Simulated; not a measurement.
## Electronic structure of Hf2S4N (slab) in real space

Input file:

```
crystal:
  lattice:
    - [7.2368784789, 1.0e-10, 0.0]
    - [-3.6184392395, 6.2673206068, 0.0]
    - [0.0, 0.0, 21.4110910331]
  atoms:
    - { symbol: Hf, position: [0.0, 0.0, 0.2547999776] }
    - { symbol: Hf, position: [0.0, 0.5, 0.2547999776] }
    - { symbol: Hf, position: [0.5, 0.0, 0.2547999776] }
    - { symbol: Hf, position: [0.5, 0.5, 0.2547999776] }
    - { symbol: S, position: [0.1666666667, 0.3333333333, 0.3227808906] }
    - { symbol: S, position: [0.1666666667, 0.8333333333, 0.3227808906] }
    - { symbol: S, position: [0.6666666667, 0.3333333333, 0.3227808906] }
    - { symbol: S, position: [0.6666666667, 0.8333333333, 0.3227808906] }
    - { symbol: S, position: [0.3333333333, 0.1666666667, 0.1868190647] }
    - { symbol: S, position: [0.3333333333, 0.6666666667, 0.1868190647] }
    - { symbol: S, position: [0.8333333333, 0.1666666667, 0.1868190647] }
    - { symbol: S, position: [0.8333333333, 0.6666666667, 0.1868190647] }
    - { symbol: "N", position: [0.25, 0.5, 0.4815770956] }
    - { symbol: "N", position: [0.25, 0.5, 0.5329523384] }
basis:
  ecutwfc: 420
kpoints:
  mp_grid: { grid: [6, 6, 1] }
hamiltonian:
  xc: pbe
  pseudopotentials: { kind: paw, paw: { folder: soft_1 } }
  dispersion: d3bj
scf:
  occupations: { method: gaussian, width: 0.05 }
output:
  forces: true
  eigenvalues: true
  write_density: true
  write_potential: true
  elf: true
  volumetric_format: npy
efield:
  axis: 3
  dipole_correction: true
  ramp_width: 0.04
```

Run with:

```sh
dft run input.yaml --threads 1 --pin off --max-ram 3072MiB --backend cpu --events-out ev --progress --plain --runs-dir out
```

A point of a scan over the structure, not its minimum; not relaxed (largest force 0.3 eV/Å); PAW files of the earlier set (soft_1).

Method: DFT PBE+D3(BJ), scalar-relativistic, plane waves, PAW.

Core electrons are frozen (PAW), and the valence fields are smoothed inside the atomic spheres.

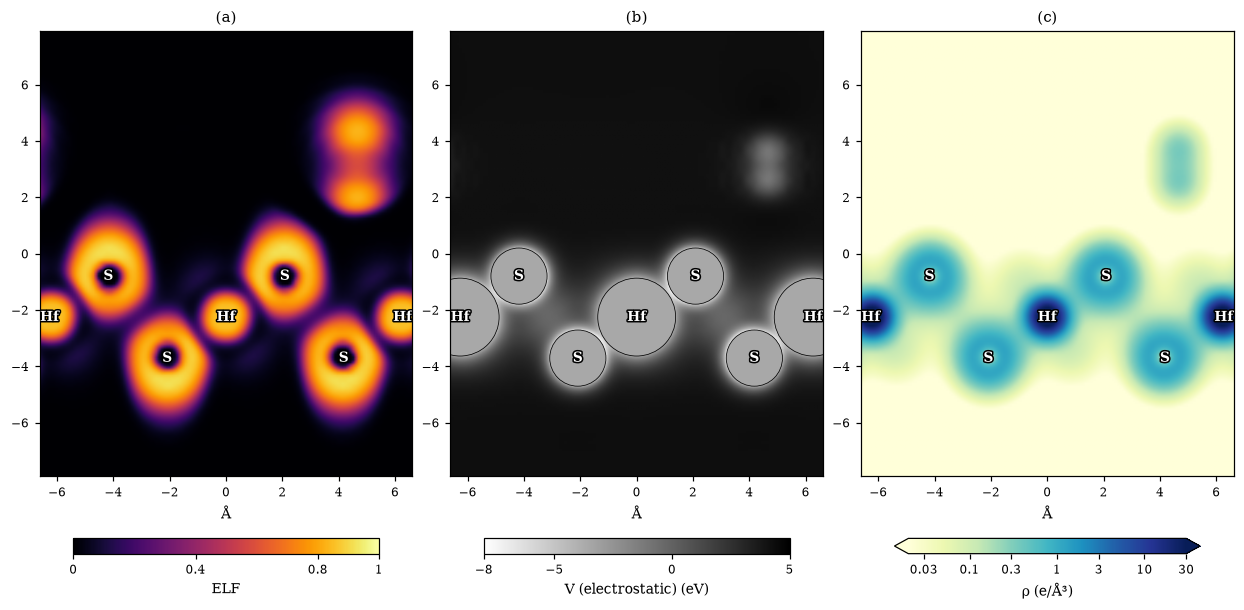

Figure 1. (a) electron localisation function; (b) electrostatic potential (local pseudopotential plus Hartree) felt by an electron; (c) valence electron density on the (110) plane of the calculation cell, a cut from vacuum to vacuum. Grey discs cover the atomic cores in the potential map.

What does the map show?

- Atoms in the plane: Hf and S.
- Atoms just off the plane (N, 0.9 Å away) can leave unmarked features too.
- Hf–S (2.55 Å): ρ at the midpoint is about 0.46 e/Å³; the ELF peaks at about 0.85 in the valence shell of S, 0.8 Å from its nucleus, and is about 0.40 at the midpoint.
- The density dies away to nearly zero in the vacuum.
- The ELF also peaks beside N, away from the bonds: lone-pair regions.
- The features right at Hf lie inside the PAW spheres, where the map follows smoothed inner orbitals and isn't to be read closely.
- Outside the cores the potential energy rises away from the atoms and is highest in the vacuum; its zero is arbitrary.

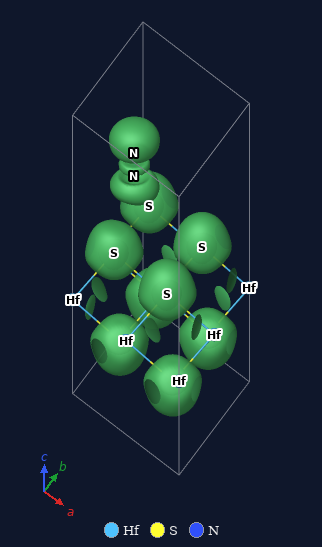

Figure 2. Isosurface of the electron localisation function at 0.75 (green), seen at an oblique angle. Core shells and regions of very low density are left out. Sticks mark near contacts.

Identify the bonds, lone pairs and shells in this picture.

At this value the surface marks out one region between bonded N–N atoms (shared pairs), two lobes on N, pointing away from the bonds (lone pairs) and eight regions wrapped around S (the valence shell of each), counted in one cell of 14 atoms. Counts are for one cell; the picture repeats the cell along the surface.


N–N (1.10 Å): the ELF peaks at about 0.85 between the atoms (inside overlapping PAW spheres, so only a guide); a short, multiple covalent bond.

Does the calculation give a band gap?

It is gapped, with a Kohn–Sham gap of 1.2 eV on the k-point mesh (the band edges may lie off the mesh, which would make the gap smaller).

Timing: the PBE+D3(BJ) single point behind this (14 atoms in its input) took 2.6 min on one thread of Arm Neoverse V2, with a peak memory of 1.4 GiB. The host was shared with other jobs. The program was a development build.
